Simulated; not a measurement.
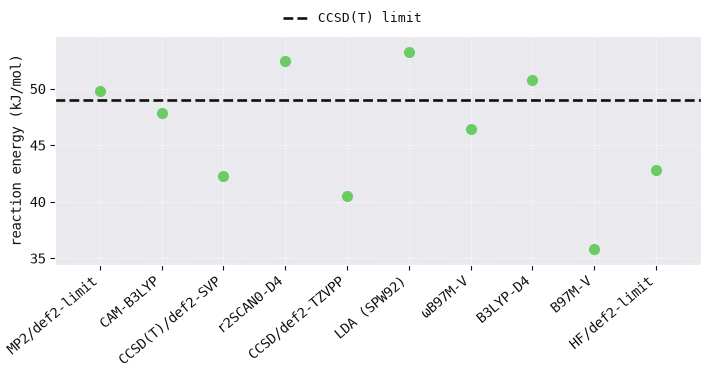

Electronic reaction energy of CH₈GeSn ([CH3][SnH2][GeH3]) + CH₅BFN (CNBF) → CH₇BFGeN (C[N]([GeH3])BF) + CH₆Sn ([CH3][SnH3]) (SMILES in brackets) at several levels (functionals in def2-TZVPP unless a basis is named), isolated molecules at PBE0-D4 triple-zeta geometries, minima by their frequencies, no zero-point or thermal terms. The line is frozen-core CCSD(T) at the basis limit (MP2 extrapolated from triple and quadruple zeta, plus CCSD(T) less MP2 in a smaller set). No dispersion term is added to CAM-B3LYP. The distance of CCSD(T)/def2-SVP and CCSD/def2-TZVPP to the limit includes basis error. Core potentials past Kr. The limit lies 9.9 kJ/mol from CCSD(T)/def2-TZVPP, so the line itself is uncertain by a part of that.

What range do the values span, the line included?

Answer. From 35.8 kJ/mol (B97M-V) to 53.2 kJ/mol (LDA (SPW92)).

Give the values.

Answer.
```
           level  kJ/mol  less CCSD(T) limit
  MP2/def2-limit    49.8                 0.8
       CAM-B3LYP    47.8                −1.2
CCSD(T)/def2-SVP    42.2                −6.8
      r2SCAN0-D4    52.5                 3.5
 CCSD/def2-TZVPP    40.5                −8.5
     LDA (SPW92)    53.2                 4.3
         ωB97M-V    46.5                −2.5
        B3LYP-D4    50.8                 1.8
          B97M-V    35.8               −13.2
   HF/def2-limit    42.8                −6.2
   CCSD(T) limit    49.0                 0.0
```

Note: no scalar relativity up to krypton; outer-core shells are correlated without core-valence functions, which makes the correlated values less sure; spin-orbit coupling is left out, and with Sn it can shift these values; one conformer of each flexible molecule.
